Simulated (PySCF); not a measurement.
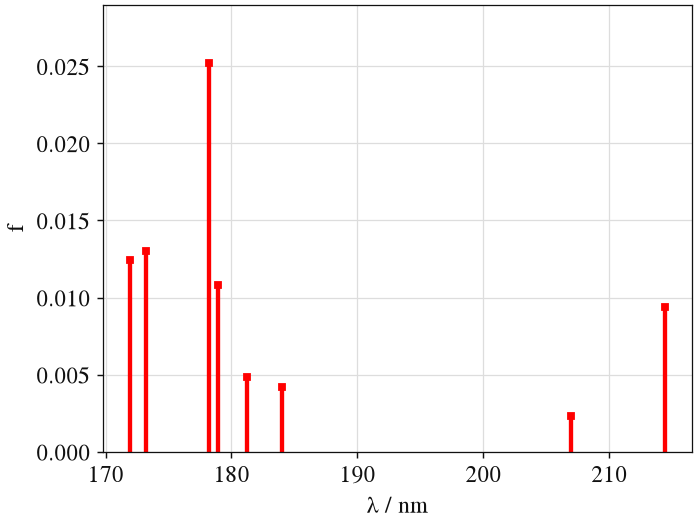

Computed absorption of C₃H₉BrOSi, SMILES CO[SiH2][C@H](C)Br. Vertical TDDFT excitations, B3LYP/def2-SVPD with PySCF, at a GFN2-xTB geometry (no frequency check), gas phase. Only the first 8 singlet excitations are included.

Where is the lowest singlet, and is it bright?

Answer. S1 lies at 5.78 eV (214 nm) with f = 0.009, mainly HOMO → LUMO (98 %); it is weak.

List the transitions behind the spectrum.

Answer.
| state | E (eV) | λ (nm) | f | main character |
| --- | --- | --- | --- | --- |
| S1 | 5.78 | 214 | 0.009 | HOMO → LUMO (98 %) |
| S2 | 5.99 | 207 | 0.002 | HOMO−1 → LUMO (97 %) |
| S3 | 6.74 | 184 | 0.004 | HOMO → LUMO+1 (84 %) |
| S4 | 6.84 | 181 | 0.005 | HOMO−2 → LUMO (72 %) |
| S5 | 6.93 | 179 | 0.011 | HOMO−1 → LUMO+1 (59 %) |
| S6 | 6.96 | 178 | 0.025 | HOMO → LUMO+2 (83 %) |
| S7 | 7.16 | 173 | 0.013 | HOMO−1 → LUMO+2 (70 %) |
| S8 | 7.21 | 172 | 0.012 | HOMO−2 → LUMO+1 (69 %) |

Caveats: the tight-binding geometry is rougher than a DFT one and adds to the error; spin-orbit coupling is left out, and with Br it can shift these levels and split any degenerate set; one conformer of a flexible molecule; core orbitals are frozen in the response.

Cost: the TDDFT B3LYP/def2-SVPD run behind this (15 atoms in its input) took 56 s of wall time on one thread of Arm Neoverse V1, with a peak memory of 0.83 GiB. The host was shared with other jobs, which can slow a run.
